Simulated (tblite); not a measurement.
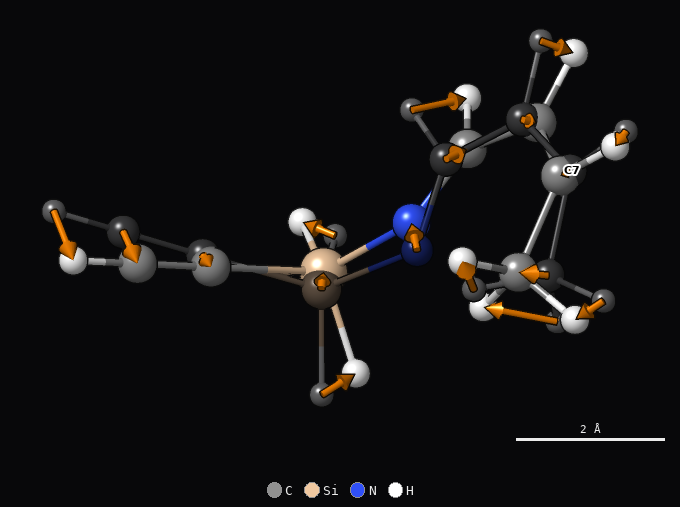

This is a relaxation of C$_{6}$H$_{9}$NSi. The starting structure is drawn faded, the final one solid; orange arrows show the displacements, at their true length. The two geometries are superimposed by the best rigid fit.

Style: ball-and-stick. Shown at a tilt.

These are results of GFN2-xTB geometry optimisation, gas phase in tblite 0.8.0, not measurements. 

Which element moves most?

Hydrogen: up to 1.06 Å, against 0.61 Å for carbon.

Describe the change and its energy.

Over 126 geometry steps the energy falls by 0.507 eV. The atom that moves furthest after the best rigid fit is an H atom (1.06 Å). Largest moves by element: H 1.06 Å, C 0.61 Å, N 0.49 Å, Si 0.30 Å. Near-neighbour distances that change, for instance: N–Si 1.809 → 1.714 Å, C–H 1.133 → 1.089 Å, C–Si 1.810 → 1.852 Å, C–N 1.296 → 1.261 Å. Bond angles that change, for instance: Si–N–C 118.6° → 134.9°, N–Si–H 107.9° → 118.6°, N–Si–H 111.9° → 104.0°. Groups turn about N–Si by about 35°, C–C by about 35°.

Run time: the GFN2-xTB geometry optimisation behind this (17 atoms in its input) took 0.75 s on one thread of Arm Neoverse V2, with a peak memory of 0.18 GiB. The host was shared with other jobs, which can slow a run.
